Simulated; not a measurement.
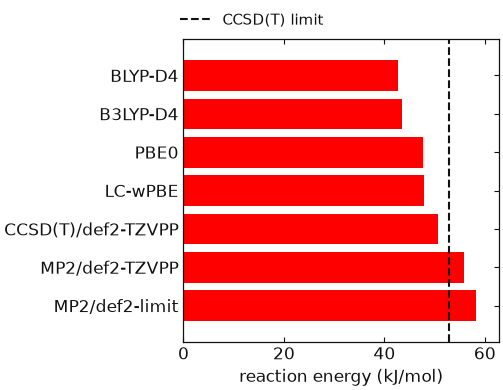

Electronic reaction energy of C₂H₉FSi₂ (CC[SiH](F)[SiH3]) + AlH₃O₃ ([OH][Al]([OH])[OH]) → CH₅AlO₃ (C[O][Al]([OH])[OH]) + CH₇FSi₂ (C[SiH](F)[SiH3]) (SMILES in brackets) at several levels (functionals in def2-TZVPP unless a basis is named), isolated molecules at PBE0-D4 triple-zeta geometries, minima by their frequencies, no zero-point or thermal terms. The line is frozen-core CCSD(T) at the basis limit (MP2 extrapolated from triple and quadruple zeta, plus CCSD(T) less MP2 in a smaller set). No dispersion term is added to PBE0 and LC-wPBE. The distance of CCSD(T)/def2-TZVPP and MP2/def2-TZVPP to the limit includes basis error.

What range do the values span, the line included?

From 42.7 kJ/mol (BLYP-D4) to 58.2 kJ/mol (MP2/def2-limit).

What do zero-point energy and temperature add?

Zero-point change −1.3 kJ/mol; at 298.15 K and 1 bar the CCSD(T) limit plus thermal terms gives an enthalpy of reaction of 52.6 and a free energy of 45.9 kJ/mol (harmonic PBE0-D4 modes, ideal gas).

Known limits of this run: one conformer of each flexible molecule.
